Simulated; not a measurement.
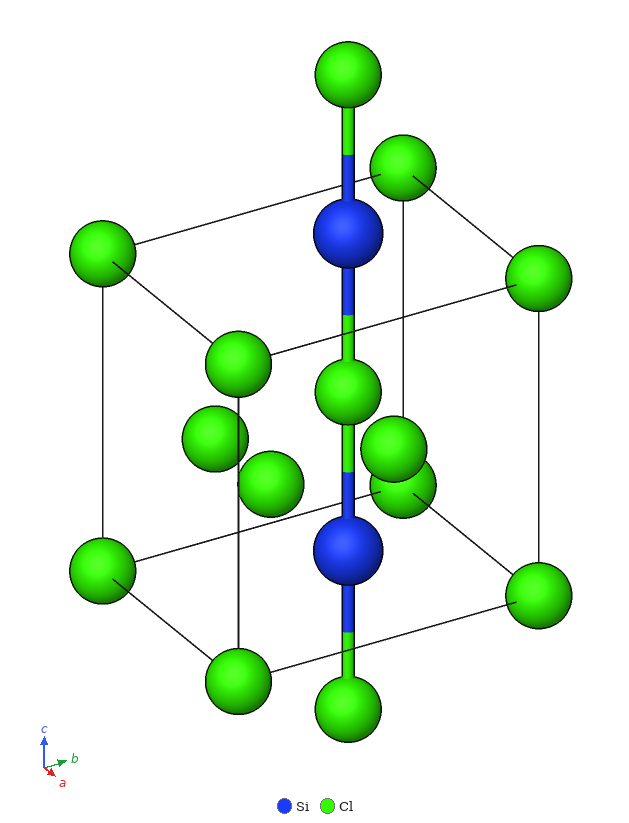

This ball-and-stick model is shown slightly off an axis. The lines enclose the conventional unit cell; boundary atoms appear with their images. Atoms just outside the outline that bond to atoms inside are added. Cell: a = 6.43 Å, b = 6.43 Å, c = 4.73 Å, α = 90.00°, β = 90.00°, γ = 120.00°.

Provenance: a random cell made by a generator, so it need not be a real form of the compound. Earlier steps of the study, as a rule a relaxation of our own, may have changed the cell and positions, so they can lie some per cent off the listed ones. The program was used for an electronic-structure calculation on it.

**Give a description of the structure.**

This is SiCl₅. The atoms follow space group P-6m2 (No. 187); the Bravais lattice is primitive hexagonal. The cell has 6 atoms, namely 1 Si, 5 Cl. The Si atoms are each bonded to two Cl in a linear arrangement at about 2.4 Å. Cl takes three kinds of site: 3k with no bonds drawn; 1a with no bonds drawn; 1d with two Si in a linear arrangement at about 2.4 Å. The bonds build SiCl chains along [001]; some Cl atoms get no bond from the drawing's distance rule.

Method used: DFT PBE, scalar-relativistic, plane waves, PAW. It ran with 420 eV cutoff, a 6×6×8 mesh of k-points, Gaussian smearing of 0.1 eV, no spin polarisation.

**How large a gap does the method give, if there is one?**

A metal: bands cross the Fermi level.

**How are the electrons shared out in a Bader analysis?**

Si +1.28 e; Cl -0.54 to -0.13 e.

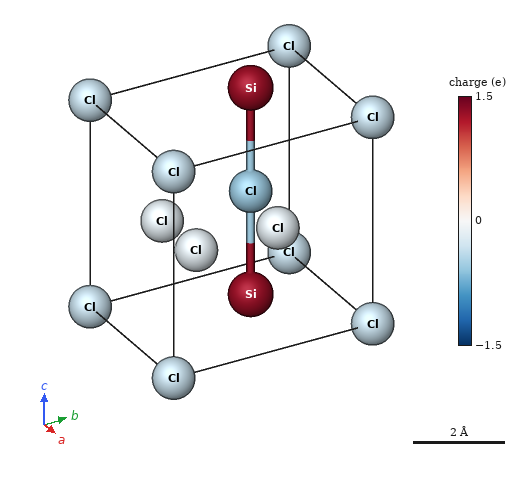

The atoms coloured by those charges. The run's cell of 6 atoms is drawn.

**Is this the relaxed geometry?**

Yes. All forces vanish to within 0.01 eV/Å. The pressure is 0.0 GPa, close to zero.

The PBE single point behind this (6 atoms in its input) took 3.3 min (wall time) on one thread of Intel Xeon at 2.5 GHz (Skylake/Cascade Lake), with a peak memory of 0.67 GiB. Command: `dft run input.yaml --threads 1 --pin off --max-ram 2560MiB --backend cpu --events-out ev --progress --plain --runs-dir out`. The host was shared, and the program was a development build.
